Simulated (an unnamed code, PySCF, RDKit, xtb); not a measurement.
# ZnAlSiH3O: a search for the lowest isomer, part 3 of 3

Task: start from the formula ZnAlSiH3O, draw up candidate structures, narrow them down in stages, and characterise the one that lies lowest at 298.15 K.

xtb, the unnamed code and PySCF; isolated molecules. Earlier steps stand in the parts before.

## Step 15: Frequencies after a tight-binding relaxation (GFN2-xTB)

File start.xyz:

```xyz
7
c304b
Al    -2.901665    -2.309115     2.804470
O     -1.498261    -1.421912     2.347240
Si    -0.174404    -0.585429     1.815911
Zn    -3.873372    -2.895663     0.120397
H      1.083175    -1.231141     2.299425
H     -0.147473    -0.556961     0.320321
H     -0.208164     0.822376     2.315077
```

On the command line:

```console
$ xtb start.xyz --gfn 2 --ohess tight
```

Output (excerpt; [...] marks lines left out):

```text
[...]
         ::                     SUMMARY                     ::
         :::::::::::::::::::::::::::::::::::::::::::::::::::::
         :: total energy              -9.027359620692 Eh    ::
         :: gradient norm              0.000205509474 Eh/a0 ::
         :: HOMO-LUMO gap              2.655145167343 eV    ::
         ::.................................................::
         :: SCC energy                -9.080339277955 Eh    ::
         :: -> isotropic ES            0.043920007514 Eh    ::
         :: -> anisotropic ES          0.000641928972 Eh    ::
         :: -> anisotropic XC          0.000530136393 Eh    ::
         :: -> dispersion             -0.005637015138 Eh    ::
         :: repulsion energy           0.052979657263 Eh    ::
         :: add. restraining           0.000000000000 Eh    ::
         :: total charge              -0.000000000000 e     ::
         :::::::::::::::::::::::::::::::::::::::::::::::::::::
[...]
          | TOTAL ENERGY               -9.027359620691 Eh   |
          | TOTAL ENTHALPY             -8.990952623468 Eh   |
          | TOTAL FREE ENERGY          -9.032174190026 Eh   |
          | GRADIENT NORM               0.000205506273 Eh/α |
[...]
```

Hardware: 1 thread of Intel Xeon 6975P-C (Granite Rapids), shared host.

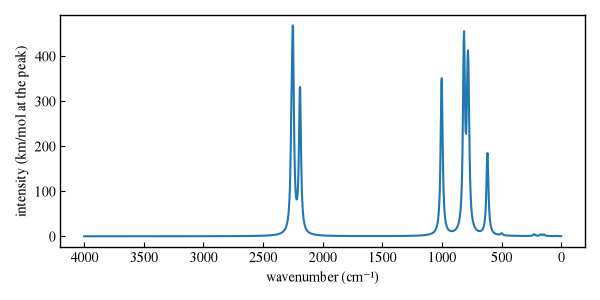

Harmonic infrared spectrum, unscaled, lines broadened by 10 cm⁻¹.

## Step 16: Electronic excitations (TD-PBE0/def2-SVPD)

An in-house driver calls PySCF's response routines at TD-PBE0/def2-SVPD; it has no typed input.

Output:

```text
coarse grid: 32800 points
cycle   1  E = -2387.2340046474  dE = -3.177e-01  |g| = 8.207e-01  |ddm| = 3.831e+00
cycle   2  E = -2386.4584636978  dE =  7.755e-01  |g| = 2.003e+00  |ddm| = 2.436e+00
cycle   3  E = -2387.3670448747  dE = -9.086e-01  |g| = 1.033e-01  |ddm| = 1.573e+00
cycle   4  E = -2387.3689152924  dE = -1.870e-03  |g| = 8.097e-02  |ddm| = 3.505e-01
cycle   5  E = -2387.3698743400  dE = -9.590e-04  |g| = 1.594e-02  |ddm| = 1.303e-01
cycle   6  E = -2387.3699251362  dE = -5.080e-05  |g| = 1.927e-03  |ddm| = 3.260e-02
cycle   7  E = -2387.3699260605  dE = -9.243e-07  |g| = 3.580e-04  |ddm| = 8.775e-03
final grid: 64184 points
cycle   8  E = -2387.3698764023  dE = -1.014e-08  |g| = 5.789e-04  |ddm| = 3.912e-03
cycle   9  E = -2387.3698762373  dE =  1.650e-07  |g| = 1.087e-03  |ddm| = 1.856e-03
cycle  10  E = -2387.3698764825  dE = -2.452e-07  |g| = 6.311e-05  |ddm| = 9.651e-04
cycle  11  E = -2387.3698764841  dE = -1.545e-09  |g| = 1.149e-05  |ddm| = 2.018e-04
cycle  12  E = -2387.3698764841  dE = -1.182e-11  |g| = 5.509e-06  |ddm| = 2.651e-05
converged SCF energy = -2387.3698764841

Static polarisability (au): isotropic 127.023, principal 92.835 111.636 176.598

Singlet excitations
state   eV       nm        f      main configurations
  1   3.1932    388.3   0.00007   H->L+1 0.99
  2   3.8648    320.8   0.17472   H->L+2 0.76, H->L 0.22
  3   3.9414    314.6   0.69479   H->L 0.73, H->L+2 0.23
  4   4.7812    259.3   0.07153   H->L+3 0.78, H-1->L+1 0.21
  5   5.4706    226.6   0.11880   H->L+4 0.86
  6   5.5730    222.5   0.00964   H-1->L 0.72, H->L+5 0.11
  7   5.7253    216.6   0.10754   H->L+5 0.75, H-1->L 0.10
  8   5.7366    216.1   0.38833   H-1->L+1 0.65, H->L+3 0.16, H-3->L+1 0.15

Triplet excitations (Tamm-Dancoff, eV): 2.0934 2.1693 3.0464
```

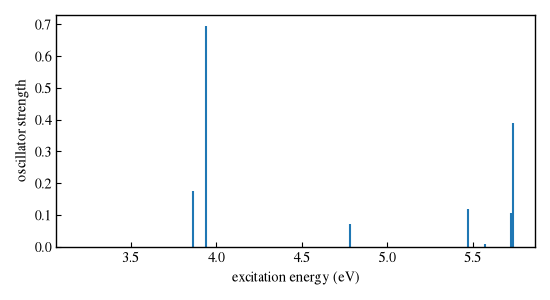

Vertical excitations as sticks.

The roots found:

| excited state | energy (eV) | strength |
| --- | --- | --- |
| 1 | 3.193 | 0.0001 |
| 2 | 3.865 | 0.1747 |
| 3 | 3.941 | 0.6948 |
| 4 | 4.781 | 0.0715 |
| 5 | 5.471 | 0.1188 |
| 6 | 5.573 | 0.0096 |
| 7 | 5.725 | 0.1075 |
| 8 | 5.737 | 0.3883 |

## Step 17: NMR shieldings (GIAO PBE0/pcSseg-1)

An in-house driver calls PySCF's response routines at GIAO PBE0/pcSseg-1; it has no typed input.

Output:

```text
coarse grid: 32800 points
cycle   1  E = -2387.4574695631  dE = -3.307e-01  |g| = 1.119e+00  |ddm| = 2.365e+00
cycle   2  E = -2386.4987145429  dE =  9.588e-01  |g| = 2.461e+00  |ddm| = 2.058e+00
cycle   3  E = -2387.6113563706  dE = -1.113e+00  |g| = 3.017e-01  |ddm| = 1.686e+00
cycle   4  E = -2387.6229840340  dE = -1.163e-02  |g| = 2.206e-01  |ddm| = 2.913e-01
cycle   5  E = -2387.6271444337  dE = -4.160e-03  |g| = 2.613e-02  |ddm| = 9.009e-02
cycle   6  E = -2387.6272785200  dE = -1.341e-04  |g| = 5.213e-03  |ddm| = 2.970e-02
cycle   7  E = -2387.6272839395  dE = -5.420e-06  |g| = 9.870e-04  |ddm| = 6.331e-03
final grid: 64184 points
cycle   8  E = -2387.6272950924  dE = -6.739e-09  |g| = 1.487e-03  |ddm| = 2.833e-03
cycle   9  E = -2387.6272947252  dE =  3.672e-07  |g| = 2.764e-03  |ddm| = 2.982e-03
cycle  10  E = -2387.6272953351  dE = -6.099e-07  |g| = 2.002e-04  |ddm| = 1.313e-03
cycle  11  E = -2387.6272953444  dE = -9.310e-09  |g| = 1.083e-05  |ddm| = 3.658e-04
cycle  12  E = -2387.6272953445  dE = -2.456e-11  |g| = 5.758e-06  |ddm| = 1.992e-05
converged SCF energy = -2387.6272953445

GIAO shielding tensors (ppm)
atom      isotropic    diamagn.    paramagn.     s11        s22        s33       span
  0 Al     493.814     790.302    -296.488    388.335    406.186    686.923    298.588
  1 O      194.080     393.349    -199.269    125.283    210.986    245.969    120.686
  2 Si     396.948     876.753    -479.805    349.594    366.096    475.153    125.558
  3 Zn    2365.348    2520.874    -155.526   2265.962   2310.986   2519.096    253.134
  4 H       26.147      27.858      -1.711     23.001     24.529     30.911      7.910
  5 H       26.252      29.552      -3.300     23.290     24.977     30.489      7.199
  6 H       26.148      28.298      -2.151     23.001     24.530     30.912      7.910
```

Isotropic shieldings (absolute, not shifts):

```
atoms  shielding (ppm)
  Al1            493.8
   O2            194.1
  Si3            396.9
  Zn4           2365.3
   H5            26.15
   H6            26.25
   H7            26.15
```

## Step 18: The cation at the same geometry (PBE0/def2-TZVPD)

File input.yaml:

```yaml
crystal:
  periodic: [false, false, false]
  atoms:
    - {symbol: Al, position_ang: [-2.901665, -2.309115, 2.804470]}
    - {symbol: O, position_ang: [-1.498261, -1.421912, 2.347240]}
    - {symbol: Si, position_ang: [-0.174404, -0.585429, 1.815911]}
    - {symbol: Zn, position_ang: [-3.873372, -2.895663, 0.120397]}
    - {symbol: H, position_ang: [1.083175, -1.231141, 2.299425]}
    - {symbol: H, position_ang: [-0.147473, -0.556961, 0.320321]}
    - {symbol: H, position_ang: [-0.208164, 0.822376, 2.315077]}
basis:
  gaussian:
    orbitals: def2-TZVPD
total_charge: 1
magnetization:
  spin_polarized: true
  initial_magnetization: 1
hamiltonian:
  xc: {name: PBE0}
```

On the command line:

```console
$ dft run input.yaml --threads 1 --pin off --max-ram 2610MiB --events-out events.jsonl --progress --plain --runs-dir runs
```

Output (excerpt; [...] marks lines left out):

```text
Warning: RAYON_NUM_THREADS=1 ignored (pool sized by the plan → 1); use --threads N
[... 2 set-up lines as earlier in the session ...]
[...]
1464 factors; their error is unknown
[...]
mean field -64970.62522225 eV, -2387.6264382463 hartree, gradient 4.2e-5 eV, S^2 0.776742; 0 other end points of the search recorded, 0 dependent functions left out
reference -64970.62525948 eV, -2387.6264396145 hartree; 34, 33 occupied and 170, 171 virtual orbitals, 1464 factors
Total energy: -64970.62525948 eV, -2387.6264396145 hartree
```

It took 13 s on 1 thread of Intel Xeon 6975P-C (Granite Rapids), shared host; peak memory 0.74 GiB.

Difference from the parent: 7.55 eV.

## Step 19: The anion at the same geometry (PBE0/def2-TZVPD)

input.yaml: that of step 18 with these lines changed.

```diff
@@ -13,3 +13,3 @@
     orbitals: def2-TZVPD
-total_charge: 1
+total_charge: -1
 magnetization:
@@ -18,2 +18,4 @@
 hamiltonian:
-  xc: {name: PBE0}
+  xc: pbe0
+scf:
+  lower_state_search: "off"
```

On the command line:

```console
$ dft run input.yaml --threads 1 --pin off --max-ram 2610MiB --events-out events.jsonl --progress --plain --runs-dir runs
```

Output (excerpt; [...] marks lines left out):

```text
Warning: RAYON_NUM_THREADS=1 ignored (pool sized by the plan → 1); use --threads N
[... 2 set-up lines as earlier in the session ...]
[...]
1464 factors; their error is unknown
[...]
mean field -64978.55247458 eV, -2387.9177593960 hartree, gradient 2.9e-6 eV, S^2 0.755562; 0 other end points of the search recorded, 0 dependent functions left out
reference -64978.55252081 eV, -2387.9177610951 hartree; 35, 34 occupied and 169, 170 virtual orbitals, 1464 factors
Total energy: -64978.55252081 eV, -2387.9177610951 hartree
Checks for a lower state left out: stability, starts, cluster_reference, orbital_swaps, neighbouring_geometries, increment
```

Wall time 16 s (1 thread of Intel Xeon 6975P-C (Granite Rapids), shared host); peak memory 0.76 GiB.

Parent less the species with the added electron: 0.37 eV.

## Step 20: The triplet at the same geometry (PBE0/def2-TZVPD)

input.yaml: that of step 19 with these lines changed.

```diff
@@ -11,11 +11,4 @@
 basis:
-  gaussian:
-    orbitals: def2-TZVPD
-total_charge: -1
-magnetization:
-  spin_polarized: true
-  initial_magnetization: 1
-hamiltonian:
-  xc: pbe0
-scf:
-  lower_state_search: "off"
+  gaussian: {orbitals: def2-TZVPD}
+magnetization: {spin_polarized: true, initial_magnetization: 2}
+hamiltonian: {xc: {name: PBE0}}
```

On the command line:

```console
$ dft run input.yaml --threads 1 --pin off --max-ram 2610MiB --events-out events.jsonl --progress --plain --runs-dir runs
```

Output (excerpt; [...] marks lines left out):

```text
Warning: RAYON_NUM_THREADS=1 ignored (pool sized by the plan → 1); use --threads N
[... 2 set-up lines as earlier in the session ...]
[...]
1464 factors; their error is unknown
[...]
mean field -64976.00815478 eV, -2387.8242573682 hartree, gradient 5.7e-6 eV, S^2 2.004553; 5 other end points of the search recorded, 0 dependent functions left out
reference -64976.00819688 eV, -2387.8242589152 hartree; 35, 33 occupied and 169, 171 virtual orbitals, 1464 factors
Total energy: -64976.00819688 eV, -2387.8242589152 hartree
```

Wall time 53 s (1 thread of Intel Xeon 6975P-C (Granite Rapids), shared host); peak memory 1.1 GiB.

It lies 2.17 eV above the singlet.

## Step 21: Results

The summary covers parts 1 to 3.

```
                                                     quantity                                                                                  value
                                       lowest structure found                                                       [SiH3][O][Al][Zn] ‡, singlet, Cs
                                                next finalist                               [AlH2][O][SiH][Zn] ‡, singlet, 28.7 kcal/mol higher in G
                    share at equilibrium, among the finalists                                                                                100.0 %
                                                       funnel  206 starts, 109 minima at GFN2-xTB, 13 screening runs, 4 rescued, 3 relaxed, 3 ranked
harmonic wavenumbers, lowest and highest (r2SCAN-D4/def2-SVP)                                                                       22 and 2220 cm⁻¹
                          rotational constants, same geometry                                                          0.1679, 0.03198, 0.02712 cm⁻¹
                              dipole moment (PBE0/def2-TZVPD)                                                                                 0.96 D
                                HOMO energy (PBE0/def2-TZVPD)                                                                               -5.83 eV
                                LUMO energy (PBE0/def2-TZVPD)                                                                               -1.66 eV
                              HOMO–LUMO gap (PBE0/def2-TZVPD)                                                                                4.16 eV
                        lowest excitation (TD-PBE0/def2-SVPD)                                                                    3.19 eV (f = 0.000)
                 strongest of the states computed, same level                                                                    3.94 eV (f = 0.695)
          lowest triplet excitation, same level, Tamm-Dancoff                                                                                2.09 eV
                                   vertical ionisation energy                                                                                7.55 eV
                                   vertical electron affinity                                                                                0.37 eV
                                vertical triplet less singlet                                                                               +2.17 eV
```

The search ends on `[SiH3][O][Al][Zn]` ‡. Among the finalists first place is clear (28.7 kcal/mol); structures outside the list aren't covered. r2SCAN-D4/def2-SVP, r2SCAN-D4/def2-SVP, relaxed, HF/def2-SVP and MP2/def2-SVP already put its bonding pattern lowest among the structures in one piece. One minimum inside the window was never screened. Lowest found is not proven lowest: the search is finite, and each finalist counts with one conformer. Patterns outside the rules of the enumeration were met only by chance.

‡ marks the bonded skeleton alone, with all bonds drawn single: no Lewis structure was assigned that passes a check against the bond lengths.
